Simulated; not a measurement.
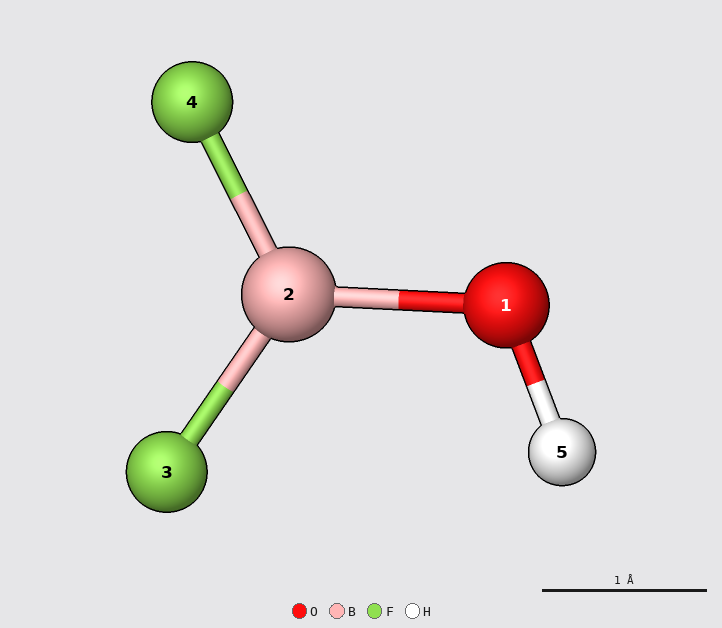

Numbered structure. Computed geometry: PBE0-D4/def2-TZVP optimisation.

What are the angles B2–O1–H5, O1–B2–F3, O1–B2–F4, F3–B2–F4?

```tsv
angle	degrees
B2–O1–H5	113.4
O1–B2–F3	122.2
O1–B2–F4	119.5
F3–B2–F4	118.3
```

The PBE0-D4/def2-TZVP relaxation behind this (5 atoms in its input) took 4.3 s (wall time) on 4 threads of AMD EPYC 7R13. The host was shared with other jobs. The program was a development build.
